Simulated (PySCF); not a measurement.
## Electronic structure of C4H3F3OSi in real space

```
atom    x (Å)    y (Å)    z (Å)
   O   0.9653   1.7658   1.8951
   C   0.9039   0.9975   0.9795
   C   1.8497  -0.0387   0.5023
   C   1.2914  -0.4708  -0.6446
  Si  -0.2639   0.6177  -0.5546
   C  -1.8189  -0.4932  -0.1447
   F  -2.8956   0.2237   0.2219
   F  -1.5829  -1.3692   0.8489
   F  -2.2057  -1.2282  -1.2080
   H   2.7669  -0.3404   0.9804
   H   1.7034  -1.2059  -1.3152
   H  -0.7126   1.5411  -1.5870
```

Geometry: GFN2-xTB.

The calculation used PBE0/pcSseg-1, SCF density, gas phase, non-relativistic in PySCF 2.14.0.

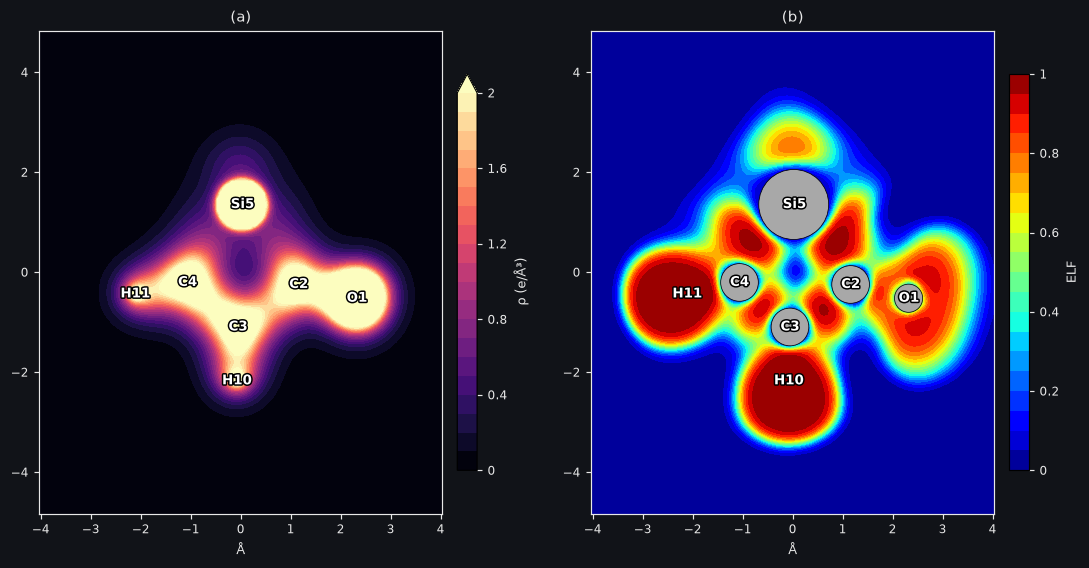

Figure 1. (a) electron density; (b) electron localisation function on the plane of atoms C4, C3 and H10. Grey discs cover the atomic cores in the ELF map.

Read the bonding off the picture.

The section cuts through O, C, Si and H sites.
C–O (1.20 Å): the density is about 3.4 e/Å³ at the midpoint; the ELF peaks at about 0.85 between the atoms (a short, multiple covalent bond).
C–C (1.35 Å): ρ at the midpoint is about 2.3 e/Å³; the ELF peaks at about 0.95 between the atoms, as expected for localised, covalent bonding.
C–Si (1.90 Å): ρ is about 0.89 e/Å³ halfway; the ELF peaks at about 0.95 between the atoms (a covalent bond).
C–H (1.08 Å): ρ is about 2 e/Å³ halfway; the ELF climbs to about 1 towards the hydrogen, as it does in any bond to H (a covalent bond by its length).
C–C (1.48 Å): the density is about 1.8 e/Å³ at the midpoint; the ELF peaks at about 0.95 between the atoms; a shared electron pair.
The ELF also peaks beside O1, away from the bonds: lone-pair regions.

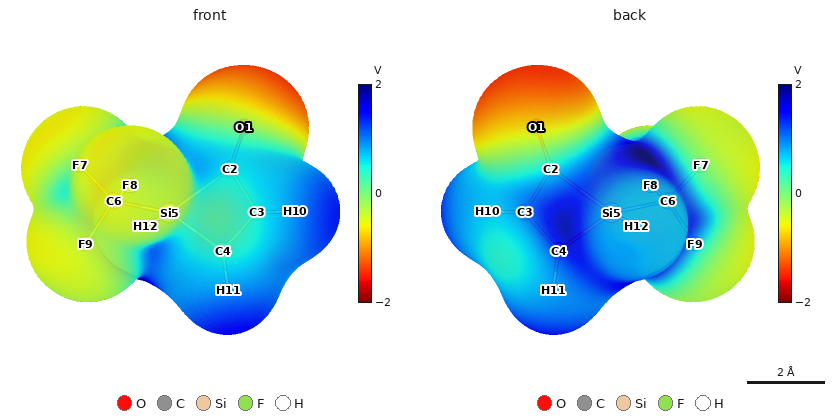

Figure 2. The electrostatic potential painted on the density surface at 0.002 e/bohr³, seen from the front and from behind; the colour scale runs from red (negative) to blue (positive).

Describe the electrostatic potential map.

The most negative region (about −1.4 V) lies over O1, the most positive (about +1.9 V) over Si5. O1 is a likely acceptor of a hydrogen bond.

Cost: the PBE0/pcSseg-1 NMR shielding run behind this (12 atoms in its input) needed 53 s of wall time on one thread of Arm Neoverse N1, with a peak memory of 0.78 GiB. The host was shared with other jobs.
